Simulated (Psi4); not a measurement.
# C2H3BrO (acetyl bromide): revPBE/6-31G(d) (spherical functions)

Aim: the energy change on altering one bond length of C2H3BrO (acetyl bromide) at revPBE/6-31G* (spherical functions), from 2 runs. 

The results are computed with Psi4 1.11.

### 1 The system as given

The species is C2H3BrO (7 atoms), meant as a singlet with charge 0. As SMILES, `CC(=O)Br`. The shape is that of a PBE0-D4/def2-TZVP optimisation.

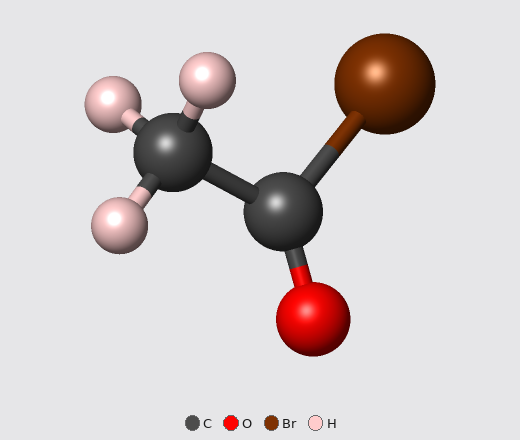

The structure, seen from a chosen angle (carbon dark grey, oxygen red, bromine brown, hydrogen pink).

### 2 The energy at revPBE/6-31G(d) (spherical functions)

The input, input.json:

```json
{
 "schema_name": "qcschema_input",
 "schema_version": 1,
 "molecule": {
  "schema_name": "qcschema_molecule",
  "schema_version": 2,
  "symbols": ["C", "C", "O", "Br", "H", "H", "H"],
  "geometry": [0.59945892, 1.1129542, 0.42258056, -0.65426098, -1.38214569, 0.06117043, -1.15178807, -2.90877983, 1.59632725, -1.4966253, -1.98863439, -3.52774073, 1.03377468, 1.37623084, 2.41781009, -0.64868629, 2.60719844, -0.2560201, 2.31816483, 1.18315753, -0.7141275],
  "molecular_charge": 0,
  "molecular_multiplicity": 1,
  "fix_symmetry": "c1"
 },
 "driver": "energy",
 "model": {
  "method": "revpbe",
  "basis": "6-31G*"
 },
 "keywords": {
  "puream": true,
  "e_convergence": 1e-09,
  "d_convergence": 1e-08,
  "scf_type": "pk",
  "dft_radial_points": 99,
  "dft_spherical_points": 590
 }
}
```

On the command line:

```bash
$ psi4 --qcschema input.json -n 1 --memory 2200MB
```

stdout:

```text
[...]
  Running in c1 symmetry.
[...]
  Nuclear repulsion =  229.004579660517550
[...]
  Multiplicity = 1
[...]
  Nalpha       = 29
  Nbeta        = 29
[...]
    Number of basis functions: 80
[...]
   @RKS iter   1: -2726.31728051887603   -1.23671e+00   2.08227e-02 DIIS/ADIIS
[...]
   @RKS iter  13: -2726.83327096191260   -2.27374e-12   3.14999e-09 DIIS
[...]
    Orbital Energies [Eh]
    ---------------------
    Doubly Occupied:
       1A   -480.976205     2A    -61.807508     3A    -55.715851
       4A    -55.712768     5A    -55.712209     6A    -18.821508
       7A    -10.047681     8A     -9.935690     9A     -8.415084
      10A     -6.289021    11A     -6.278390    12A     -6.276691
      13A     -2.469104    14A     -2.466627    15A     -2.465449
      16A     -2.457494    17A     -2.457451    18A     -1.014774
      19A     -0.737819    20A     -0.687553    21A     -0.502450
      22A     -0.439748    23A     -0.431580    24A     -0.419483
      25A     -0.369090    26A     -0.359734    27A     -0.259079
      28A     -0.257796    29A     -0.242975
[...]
  @RKS Final Energy: -2726.83327096191260
   => Energetics <=
    Nuclear Repulsion Energy =            229.0045796605175497
    One-Electron Energy =               -4245.0637906935107821
    Two-Electron Energy =                1400.8155783400429755
    DFT Exchange-Correlation Energy =    -111.5896382689624886
    Empirical Dispersion Energy =           0.0000000000000000
    VV10 Nonlocal Energy =                  0.0000000000000000
    Total Energy =                      -2726.8332709619126035
[...]
 Multipole Moments:
 ------------------------------------------------------------------------------------
     Multipole            Electronic (a.u.)      Nuclear  (a.u.)        Total (a.u.)
 ------------------------------------------------------------------------------------
 L = 1.  Multiply by 2.5417464519 to convert [e a0] to [Debye]
 Dipole X            :         -4.2476842            4.7384286            0.4907443
 Dipole Y            :         -5.5862325            6.5184045            0.9321721
 Dipole Z            :        -10.1930544           10.4741065            0.2810521
 Magnitude           :                                                    1.0903050
[...]
```

The result, in JSON:

```text
{
 "driver": "energy",
 "model": {
  "method": "revpbe",
  "basis": "6-31G*"
 },
 "success": true,
 "return_result": -2726.8332709619126,
 "properties": {
  "calcinfo_nbasis": 80,
  "calcinfo_nmo": 80,
  "calcinfo_nalpha": 29,
  "calcinfo_nbeta": 29,
  "calcinfo_natom": 7,
  "nuclear_repulsion_energy": 229.00457966051755,
  "return_energy": -2726.8332709619126,
  "scf_one_electron_energy": -4245.063790693511,
  "scf_two_electron_energy": 1400.815578340043,
  "scf_xc_energy": -111.58963826896249,
  "scf_dipole_moment": [0.4907443326345309, 0.9321720907763327, 0.281052118701858],
  "scf_total_energy": -2726.8332709619126,
  "scf_iterations": 13
 }
}
```

It took 16 s on 1 thread of AMD EPYC 7R43 (Zen 3), shared host; peak memory 0.99 GiB.

### 3 The distorted shape

The input, calc.dat:

```
memory 2.2 GB

molecule geom {
  0 1
  C      0.515371     0.351729     0.331352
  C     -0.148069    -0.968621     0.140102
  O     -0.411349    -1.776481     0.952472
  Br    -0.593829    -1.289561    -1.759068
  H      0.745201     0.491049     1.387182
  H     -0.343270     1.379670    -0.135480
  H      1.424871     0.388879    -0.270168
  units angstrom
  symmetry c1
  no_reorient
  no_com
}

set basis 6-31G*
set reference rks
set puream true
set e_convergence 1e-09
set d_convergence 1e-08
set scf_type pk
set dft_radial_points 99
set dft_spherical_points 590

energy_value, wavefunction = energy("revpbe", return_wfn=True)
oeprop(wavefunction, "MAYER_INDICES", "WIBERG_LOWDIN_INDICES", "LOWDIN_CHARGES", title="REVPBE")
print_variables()
```

On the command line:

```bash
$ psi4 -i calc.dat -o calc.out -n 1
```

calc.out:

```text
[...]
  Running in c1 symmetry.
[...]
  Nuclear repulsion =  227.764215704872299
[...]
  Multiplicity = 1
[...]
  Nalpha       = 29
  Nbeta        = 29
[...]
    Number of basis functions: 80
[...]
   @RKS iter   1: -2726.27493113160290   -1.28633e+00   2.08101e-02 ADIIS/DIIS
[...]
   @RKS iter  13: -2726.79954138954236   -3.63798e-12   4.29930e-09 DIIS
[...]
    Orbital Energies [Eh]
    ---------------------
    Doubly Occupied:
       1A   -480.975764     2A    -61.807046     3A    -55.715417
       4A    -55.712297     5A    -55.711736     6A    -18.822985
       7A    -10.049115     8A     -9.962841     9A     -8.414608
      10A     -6.288620    11A     -6.277878    12A     -6.276173
      13A     -2.468679    14A     -2.466178    15A     -2.464993
      16A     -2.456960    17A     -2.456916    18A     -1.016166
      19A     -0.733680    20A     -0.680679    21A     -0.499182
      22A     -0.438926    23A     -0.421509    24A     -0.415636
      25A     -0.368314    26A     -0.339193    27A     -0.258541
      28A     -0.257899    29A     -0.242849
[...]
  @RKS Final Energy: -2726.79954138954236
   => Energetics <=
    Nuclear Repulsion Energy =            227.7642157048722993
    One-Electron Energy =               -4242.6298941112127068
    Two-Electron Energy =                1399.5654183460123932
    DFT Exchange-Correlation Energy =    -111.4992813292144263
    Empirical Dispersion Energy =           0.0000000000000000
    VV10 Nonlocal Energy =                  0.0000000000000000
    Total Energy =                      -2726.7995413895423553
[...]
 Multipole Moments:
 ------------------------------------------------------------------------------------
     Multipole            Electronic (a.u.)      Nuclear  (a.u.)        Total (a.u.)
 ------------------------------------------------------------------------------------
 L = 1.  Multiply by 2.5417464519 to convert [e a0] to [Debye]
 Dipole X            :         38.3838772          -37.8780352            0.5058420
 Dipole Y            :        115.7843722         -114.8731196            0.9112526
 Dipole Z            :         95.0358516          -94.7458526            0.2899990
 Magnitude           :                                                    1.0818303
[...]
```

Run time: 16 s. Hardware: 1 thread of AMD EPYC 7R43 (Zen 3), shared host; peak memory 0.99 GiB.

### 4 Summary of results

Level: revPBE/6-31G* (spherical functions).

| quantity | value |
| --- | --- |
| first shape: total energy | -2726.83327 Eh |
| first shape: dipole moment | 2.77 D |
| first shape: HOMO energy | -6.61 eV |
| first shape: LUMO energy | -1.92 eV |
| first shape: HOMO–LUMO gap | 4.69 eV |
| distorted shape: total energy | -2726.79954 Eh |
| distorted shape: dipole moment | 2.75 D |
| distorted shape: HOMO energy | -6.61 eV |
| distorted shape: LUMO energy | -2.22 eV |
| distorted shape: HOMO–LUMO gap | 4.39 eV |
| energy change with the C1–H6 bond stretched from 1.091 to 1.418 Å | 0.918 eV |

**Reading.** With the C1–H6 bond stretched from 1.091 to 1.418 Å the energy rises by 0.92 eV (21.2 kcal/mol). The first shape isn't relaxed at this level, so the change isn't measured from a minimum.
